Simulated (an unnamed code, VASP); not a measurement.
# CaSnSeS in two plane-wave programs, part 2 of 2

Wanted: the spread between two codes on one cell, functional and k mesh. The cell is invented: As first built, before any earlier steps moved the atoms (in the runner's words): it takes the CaS structure with some of its atoms replaced by other elements, volume scaled by an estimate. It may not be a known or stable phase. The cell is taken from a series of VASP runs on this material, whose earlier steps may have relaxed, scaled or displaced it; both programs get it as it stands. Valence electrons are named where the data sets of a main pair hold unlike numbers.

VASP 6.6.1 and the unnamed code.

So far: The starting structure; VASP: band structure, HSE06.

### 3. The unnamed code: band structure, HSE06

Level of this step: the unnamed code beside VASP: Kohn-Sham DFT, plane waves, HSE06 (unnamed code).

The unnamed code runs on its default PAW (the set named soft_2) files.

The same cell, functional, mesh and smearing now go to the unnamed code, which takes its cutoff from its data sets.

The input, input.yaml:

```yaml
crystal:
  lattice:
    - [4.1138576934, 0.0, 0.0]
    - [0.0, 4.1138576934, 0.0]
    - [0.0, 0.0, 5.8657964086]
  atoms:
    - { symbol: Sn, position: [0.5, 0.5, 0.5] }
    - { symbol: Se, position: [0.5, 0.5, 0.0] }
    - { symbol: Ca, position: [0.0, 0.0, 0.0] }
    - { symbol: S, position: [0.0, 0.0, 0.5] }
hamiltonian:
  xc: { exchange: pbe, correlation: pbe, exx: { coeff: 0.25, omega: 0.2 } }
  pseudopotentials: { kind: paw }
kpoints:
  mp_grid: { grid: [4, 4, 3] }
  band_path:
    path:
      - [0.0, 0.0, 0.0]
      - [0.0, 0.4, 0.0]
      - [0.3, 0.5, 0.0]
      - [0.3, 0.3, 0.0]
      - [0.0, 0.0, 0.1]
      - [0.0, 0.0, 0.5]
      - [0.0, 0.4, 0.5]
      - [0.0, 0.5, 0.5]
      - [0.3, 0.5, 0.5]
      - [0.3, 0.3, 0.5]
      - [0.0, 0.5, 0.1]
      - [0.5, 0.5, 0.0]
      - [0.5, 0.5, 0.5]
    npoints: 1
scf:
  occupations: { method: fermi_dirac, width: 0.05 }
  n_extra_bands: 8
output:
  forces: true
  stress: true
  eigenvalues: true
```

Started as:

```sh
$ dft run input.yaml --threads 4 --pin off --max-ram 9216MiB --backend cpu --events-out ev --progress --plain --runs-dir out
```

Numbers of over 12 decimals in the logs are rounded to 6 here.

The log of the run:

```text
Warning: output.stress: scf.convergence.dr2_threshold = 1e-7 eV (the SCF's general default) is looser than the 4e-10 eV advised for a printed stress (1e-10 eV for each atom of the cell: 4). What an SCF threshold leaves in a stress goes as its square root, and in the free energy as the threshold itself, and one threshold admits the most on a small cell: [figures from the program's tests cut] Set scf.convergence.dr2_threshold to 4e-10 eV or tighter. The threshold is an SCF's pass mark: one that does not reach it within its budget of iterations ends unconverged, or closes short of it on a stop that the run arms, and scf.convergence.dr2_threshold's page says what that costs each kind of run
Warning: output.stress: scf.exx.energy_threshold = 1e-6 eV is looser than the 4e-8 eV advised for a stress under a hybrid functional (1e-8 eV for each atom of the cell: 4). Every SCF of the exchange loop can meet its threshold on dr2 while the loop round them stops early: no threshold on dr2 bounds what that leaves in the stress. Set scf.exx.energy_threshold to 4e-8 eV or tighter. The threshold is the loop's pass mark: a loop that does not reach it within its budget of cycles ends unconverged, and scf.exx.energy_threshold's page has the law
scf.n_extra_bands = 8 over 23 filled bands (N_el = 46.0): the run solves 31 bands
Engine: dft, x86_64-unknown-linux-gnu
Pseudopotentials: kind: paw
Pseudopotential: Sn, paw, valence charge 14, recommended cutoff 420 eV (normal), Sn.paw
Pseudopotential: Se, paw, valence charge 16, recommended cutoff 420 eV (normal), Se.paw
Pseudopotential: Ca, paw, valence charge 10, recommended cutoff 420 eV (normal), Ca.paw
Pseudopotential: S, paw, valence charge 6, recommended cutoff 420 eV (normal), S.paw
Functional definition: unnamed
  parameter a_1 = 0.25
  parameter omega_1 = 0.2/angstrom
  exchange = pbe_x + (-a_1)*pbe_x_sr(omega_1) + a_1*exact_x_sr(omega_1)
  correlation = pbe_c
Crystal: 4 atoms, lattice volume = 99.272 Å³
Basis set: ecut = 420 eV, 1923 PW (Γ), exchange–correlation on 60×60×80 points (8 copies of the dense FFT grid, shifted against one another)
Bands: 31, of which v1, the nominal top of the filled ones, is band 23 counted from 1 (22 counted from 0)
Symmetry: 16 space group operations
Space group: P4/mmm (ITA 123), of the structure as read, at distance tolerance 4.6e-5 Å
k-points: 12 of 48
Non-local potential: Sn, projectors of the file, l = 0: 2, l = 1: 2, l = 2: 2, l = 3: 2
Non-local potential: Se, projectors of the file, l = 0: 2, l = 1: 2, l = 2: 3, l = 3: 1
Non-local potential: Ca, projectors of the file, l = 0: 3, l = 1: 2, l = 2: 2
Non-local potential: S, projectors of the file, l = 0: 2, l = 1: 2, l = 2: 2
PAW form: soft (Blöchl's): semilocal exchange-correlation on the pseudo side does not see the compensation charge
PAW frozen core: Sn, regenerated for the run's functional, and the local potential with it (the file was generated under x = pbe(κ = 0.804, μ = 0.219515), c = pbe(β = 0.066725))
PAW frozen core: Se, regenerated for the run's functional, and the local potential with it (the file was generated under x = pbe(κ = 0.804, μ = 0.219515), c = pbe(β = 0.066725))
PAW frozen core: Ca, regenerated for the run's functional, and the local potential with it (the file was generated under x = pbe(κ = 0.804, μ = 0.219515), c = pbe(β = 0.066725))
PAW frozen core: S, regenerated for the run's functional, and the local potential with it (the file was generated under x = pbe(κ = 0.804, μ = 0.219515), c = pbe(β = 0.066725))
PAW one-centre angular grid: Sn, 590 points (default); XC on 64 Gauss nodes
PAW one-centre angular grid: Se, 590 points (default); XC on 64 Gauss nodes
PAW one-centre angular grid: Ca, 110 points (default); XC on 64 Gauss nodes
PAW one-centre angular grid: S, 110 points (default); XC on 64 Gauss nodes
Initial density: superposition of atomic densities (neutral atoms: chi_scale 0, normalization atom), corrected by the library's trained network
Initial wavefunctions: pseudopotential atomic-orbital guess
Functional: x = pbe(κ = 0.804, μ = 0.219515), c = pbe(β = 0.066725), warm-up for x = pbe(κ = 0.804, μ = 0.219515) + 0.25 (exact − pbe) at short range (hse, ω = 0.2 Å⁻¹), c = pbe(β = 0.066725)
SCF iter   1: F=—  HF=-14217.191047 eV  |F-HF|=—  |Δ(HF+E_count)|=         —  Δρ=2.14e-3  dr2=7.58e-3  ethr=1.77e-3  ⟨swp⟩=13.5  Hψ=1928  notcnv=0
preconditioner: auto → none  [insulator: Δε(μ)=0.543 eV  Ē_g=9.155 eV  σ=0.050 eV  W_gap=0.99  n_scr=20 (ndim 8)  ℏωp=15.8 eV  f_vac=0.000  D(μ)=0.03/eV (n_scr^D=0)]
SCF iter   2: F=—  HF=-14217.189850 eV  |F-HF|=—  |Δ(HF+E_count)|=   1.20e-3  Δρ=8.24e-4  dr2=8.81e-4  ethr=1.65e-5  ⟨swp⟩=5.2  Hψ=968  notcnv=0  defer=4
iter 3 solved again at ethr=7.88e-8 eV; its pass at ethr=1.92e-6 eV (dr2=3.63e-5 eV) is discarded
SCF iter   3: F=—  HF=-14217.189842 eV  |F-HF|=—  |Δ(HF+E_count)|=   8.16e-6  Δρ=2.01e-4  dr2=3.33e-5  ethr=7.88e-8  ⟨swp⟩=4.5  Hψ=1651  notcnv=0
SCF iter   4: F=-14217.189847 eV  HF=-14217.189846 eV  |F-HF|=9.43e-7  |Δ(HF+E_count)|=   3.90e-6  Δρ=5.56e-5  dr2=2.23e-6  ethr=7.24e-8  ⟨swp⟩=3.5  Hψ=784  notcnv=0
SCF 1 stopped early in 4 iterations: F = -14217.189847 eV  dr2 = 2.23e-6
  greatest PAW one-centre occupation: 1.000 electrons in one spin orbital (limit 2), on the Se atom at site 1 (counted from 0), in its partial waves of l = 2
Initial density: handed on by an earlier stage of this run
Initial wavefunctions: those handed on with the density
Functional: x = pbe(κ = 0.804, μ = 0.219515) + 0.25 (exact − pbe) at short range (hse, ω = 0.2 Å⁻¹), c = pbe(β = 0.066725)
Exchange kernel: α = 0.2500, screened, ω = 0.2000 Å⁻¹, Wigner–Seitz truncation, v(0) = 1118.7025 eV·Å³, q-mesh 4×4×3, nearest image of the exchange supercell L = 16.46 Å, pair-density grid 18×18×25, without the augmentation charges, whose exchange is taken in its separable form by FFT convolution over the k-point mesh (sized by the pseudopotential files, 30×30×40 at the most), smooth part of the exact exchange by density-matrix convolution
Frozen-core exchange: fock
SCF iter   1: F=—  HF=-14224.247553 eV  |F-HF|=—  |Δ(HF+E_count)|=         —  Δρ=4.26e-3  dr2=2.43e-2  ethr=4.85e-8  ⟨swp⟩=12.7  Hψ=2415  notcnv=0
preconditioner: auto → none  [insulator: Δε(μ)=0.868 eV  Ē_g=10.809 eV  σ=0.050 eV  W_gap=1.00  n_scr=20 (ndim 8)  ℏωp=15.8 eV  f_vac=0.000  D(μ)=0.00/eV (n_scr^D=0)]
SCF iter   2: F=—  HF=-14224.234060 eV  |F-HF|=—  |Δ(HF+E_count)|=   1.35e-2  Δρ=1.96e-3  dr2=3.22e-3  ethr=4.85e-8  ⟨swp⟩=5.5  Hψ=1551  notcnv=0
SCF iter   3: F=—  HF=-14224.243515 eV  |F-HF|=—  |Δ(HF+E_count)|=   9.46e-3  Δρ=1.11e-3  dr2=1.01e-3  ethr=4.85e-8  ⟨swp⟩=5.5  Hψ=1513  notcnv=0
SCF iter   4: F=—  HF=-14224.243159 eV  |F-HF|=—  |Δ(HF+E_count)|=   3.56e-4  Δρ=3.63e-4  dr2=1.18e-4  ethr=4.85e-8  ⟨swp⟩=4.8  Hψ=1047  notcnv=0
SCF iter   5: F=—  HF=-14224.243141 eV  |F-HF|=—  |Δ(HF+E_count)|=   1.81e-5  Δρ=7.44e-5  dr2=3.43e-5  ethr=4.85e-8  ⟨swp⟩=3.8  Hψ=826  notcnv=0
SCF iter   6: F=—  HF=-14224.243309 eV  |F-HF|=—  |Δ(HF+E_count)|=   1.68e-4  Δρ=1.03e-4  dr2=2.18e-5  ethr=2.13e-8  ⟨swp⟩=5.0  Hψ=1175  notcnv=0
SCF iter   7: F=-14224.243301 eV  HF=-14224.243302 eV  |F-HF|=4.00e-7  |Δ(HF+E_count)|=   7.21e-6  Δρ=2.03e-5  dr2=1.31e-6  ethr=2.13e-8  ⟨swp⟩=4.0  Hψ=780  notcnv=0
SCF 2 stopped early in 7 iterations: F = -14224.243301 eV  dr2 = 1.31e-6
hybrid outer 1: dexx = +1.119e-2 eV, tail = 7.70e-5 eV
Exchange kernel: α = 0.2500, screened, ω = 0.2000 Å⁻¹, Wigner–Seitz truncation, v(0) = 1118.7025 eV·Å³, q-mesh 4×4×3, nearest image of the exchange supercell L = 16.46 Å, pair-density grid 18×18×25, without the augmentation charges, whose exchange is taken in its separable form by FFT convolution over the k-point mesh (sized by the pseudopotential files, 30×30×40 at the most), smooth part of the exact exchange by density-matrix convolution
Frozen-core exchange: fock
SCF iter   1: F=—  HF=-14224.243195 eV  |F-HF|=—  |Δ(HF+E_count)|=         —  Δρ=3.39e-5  dr2=8.41e-7  ethr=8.37e-7  ⟨swp⟩=5.7  Hψ=940  notcnv=0
preconditioner: auto → none  [insulator: Δε(μ)=0.880 eV  Ē_g=10.722 eV  σ=0.050 eV  W_gap=1.00  n_scr=20 (ndim 8)  ℏωp=15.8 eV  f_vac=0.000  D(μ)=0.00/eV (n_scr^D=0)]
SCF iter   2: F=—  HF=-14224.243196 eV  |F-HF|=—  |Δ(HF+E_count)|=   9.02e-7  Δρ=1.99e-5  dr2=2.05e-7  ethr=1.62e-9  ⟨swp⟩=5.0  Hψ=1104  notcnv=0  defer=3
SCF iter   3: F=—  HF=-14224.243196 eV  |F-HF|=—  |Δ(HF+E_count)|=   1.48e-8  Δρ=9.37e-6  dr2=3.35e-8  ethr=3.71e-10  ⟨swp⟩=2.8  Hψ=688  notcnv=0
SCF iter   4: F=-14224.243196 eV  HF=-14224.243196 eV  |F-HF|=3.37e-10  |Δ(HF+E_count)|=   6.72e-9  Δρ=7.95e-7  dr2=4.47e-9  ethr=6.48e-11  ⟨swp⟩=3.6  Hψ=805  notcnv=0
SCF 3 converged in 4 iterations: F = -14224.243196 eV  dr2 = 4.47e-9
  Residual-converged pass: ⟨swp⟩=3.0  Hψ=892  notcnv=0  max |occ|·‖R‖ = 2.4e-6 eV (tolerance 2.4e-6 eV)  dr2=4.58e-9  dr2_onsite=1.23e-10  max |Δocc| = 5.3e-15
hybrid outer 2: dexx = +6.334e-7 eV, tail = 2.99e-8 eV, Δε = 2.69e-3 eV (about 9.56e-5 eV left of the loop's levels)
NSCF: frozen V_eff on 13 k-points
hybrid SCF converged: 2 outer / 11 inner (+4 warm-up), last move |dexx| = 6.33e-7 eV, tail = 2.99e-8 eV
Stability not checked: this state was not tested for a lower state beside it, because the functional holds exact exchange (a hybrid, or Hartree-Fock), whose exchange loop this test does not read (fock_operator; see scf.lower_state_search)
Free energy (F): -14224.243196 eV
Frozen-core exchange: fock
Harris-Foulkes:  -14224.243196 eV  (|F-HF|=3.37e-10)
Internal energy: -14224.243172 eV  (E = F + TS)
E sigma→0 (E₀):  -14224.243184 eV
Entropy (-TS):   -0.000025 eV (-0.006 meV/atom)
Fermi energy:    8.931949 eV
--- Per-component energies (eV) ---
  E_band       = -710.512136
  E_kinetic    = 688.852959
  E_local      = -4368.393720  (includes V_loc(G=0)·N_el)
  E_nonlocal   = -539.709508
  E_hartree    = 2133.147092
  E_xc         = -573.688092
  E_vxc        = -363.964779  (∫ρ·V_xc dr)
  E_exx        = -145.214630  (= α·E_x^exact, valence–valence)
  E_paw        = -7512.393702  (= ΣΔE_a)
  E_vpaw       = -103.161587  (= ΣTr[D̂ρ^β])
  E_aug_tail   = -0.000589  (compensation charges beyond the density's cutoff)
  E_ewald      = -3905.786127
  E_core_change = -1.056853  (= ΣΔE_core)
  E_smearing   = -0.000025  (= −TS)
  E_closure    = 0.000000  (closes the sum)
  Σ components = -14224.243196   (vs F -14224.243196, Δ=1.82e-12)
--- Forces (eV/Å), atoms counted from 1 ---
  atom   1  Sn     0.00000000     0.00000000     0.00000000
  atom   2  Se    -0.00000000     0.00000000     0.00000000
  atom   3  Ca    -0.00000000     0.00000000     0.00000000
  atom   4  S     -0.00000000     0.00000000     0.00000000
  max |Σ_I F_I| component: 6.51e-30 eV/Å
--- Stress (GPa, compression-positive) ---
        2.003538       0.000000       0.000000
        0.000000       2.003538       0.000000
        0.000000       0.000000      -0.335063
  P = ⅓ Tr σ = 1.2240 GPa (12.240 kbar)
--- Band table (eV; the first three rows and the last of 12) ---
  k-point 0: bands = [... 19 lower, 4.5832, 6.1654, 6.3335, 6.3335, 10.2021, 11.9400, 12.5605, 12.5605, ... 4 higher]
  k-point 1: bands = [... 19 lower, 4.7038, 6.0963, 6.0963, 6.7494, 10.3587, 11.9216, 12.4409, 12.7112, ... 4 higher]
  k-point 2: bands = [... 19 lower, 4.9347, 5.7120, 5.9716, 6.6620, 11.4699, 12.0386, 12.4217, 12.4946, ... 4 higher]
  k-point 11: bands = [... 19 lower, 4.6139, 4.6139, 4.9099, 6.6010, 11.6416, 11.6416, 11.9688, 13.3061, ... 4 higher]
```

Elapsed: 40 s, on 4 threads of Intel Xeon Platinum 8488C (Sapphire Rapids), shared host; peak memory 1.8 GiB.

### 4. Differences

Known differences besides the potentials themselves: exact exchange at q = 0 is treated differently, which shows on coarse meshes; VASP keeps PBE cores, the unnamed code makes them for the functional; the data sets hold 46 valence electrons in the unnamed code (on its default PAW (the set named soft_2) files) and 36 in VASP; the cutoff is 420 eV in the unnamed code and 400 eV in VASP; VASP takes a coarser grid for exact exchange (PRECFOCK = Fast). Total energies have different zeros and are not compared.

The two programs side by side:

```csv
quantity,unnamed code,VASP,difference
gap over the path points (eV),0.029,0.025,+0.004
```

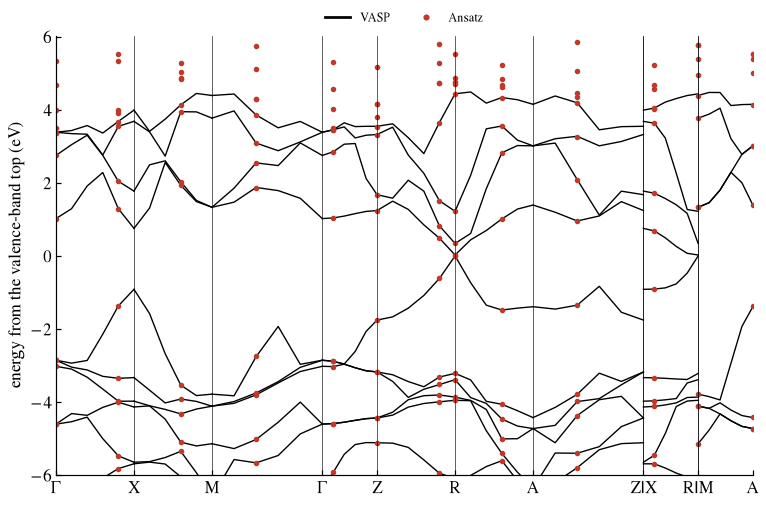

Bands from VASP (lines) and levels from the unnamed code (dots). Dots without a line are higher empty bands that the VASP plot leaves out.

Levels at points of the path, from each program's valence-band top (eV; 4 filled, then empty):

```csv
k (reciprocal lattice),unnamed code,VASP
0.000 0.000 0.000,-4.60 -3.02 -2.85 -2.85 1.02 2.76 3.38,-4.60 -3.02 -2.85 -2.85 1.02 2.75 3.38
0.000 0.400 0.000,-4.00 -3.98 -3.35 -1.36 1.29 2.04 3.54,-4.00 -3.98 -3.35 -1.37 1.29 2.04 3.55
0.300 0.500 0.000,-5.10 -4.32 -3.92 -3.53 1.93 2.03 3.95,-5.10 -4.32 -3.92 -3.54 1.93 2.03 3.95
0.300 0.300 0.000,-5.02 -3.80 -3.75 -2.75 1.87 2.55 3.08,-5.02 -3.80 -3.75 -2.76 1.87 2.55 3.09
0.000 0.000 0.100,-4.59 -3.03 -2.88 -2.88 1.04 2.86 3.45,-4.59 -3.03 -2.88 -2.88 1.04 2.85 3.45
0.000 0.000 0.500,-4.43 -3.17 -3.17 -1.75 1.24 1.67 3.32,-4.43 -3.18 -3.18 -1.76 1.24 1.68 3.32
0.000 0.400 0.500,-3.80 -3.52 -3.31 -0.61 0.49 0.82 1.51,-3.81 -3.52 -3.31 -0.61 0.48 0.82 1.51
0.000 0.500 0.500,-3.86 -3.38 -3.21 0.00 0.03 0.34 1.22,-3.86 -3.39 -3.21 0.00 0.03 0.34 1.22
0.300 0.500 0.500,-5.00 -4.46 -4.06 -1.47 1.01 2.82 3.55,-5.01 -4.46 -4.06 -1.48 1.01 2.82 3.56
0.300 0.300 0.500,-4.37 -3.98 -3.78 -1.34 0.95 2.09 3.27,-4.37 -3.99 -3.79 -1.35 0.96 2.09 3.27
```

Among the levels compared at these points, filled levels agree within 10 meV and empty ones within 8 meV.

### 5. Results

```json
{"largest difference of a filled level at the path points (band structure, HSE06)": "10 meV"}
```

**Reading.** The largest difference of a filled level at the path points is 10 meV (band structure, HSE06), within the 80 meV picked in this series as the mark of a large difference. The data sets hold unlike numbers of valence electrons (46 in the unnamed code and 36 in VASP), so part of the differences comes from the potentials. Such differences can come from data sets, numerical settings and the points named under the comparisons, not from the functional's error against experiment.

[Lines on the potential files, build, host, timing and source positions are cut from VASP's logs without a mark.]

[Logs are printed without paths, hosts, clocks, repeated set-up lines and the standing remarks that a program may print on its own settings, such as how far it seeks lower states.]

[Hosts, paths, dates, database ids (printed as entryN), source tags and the programs' standing remarks are cut or masked in the printed files.]
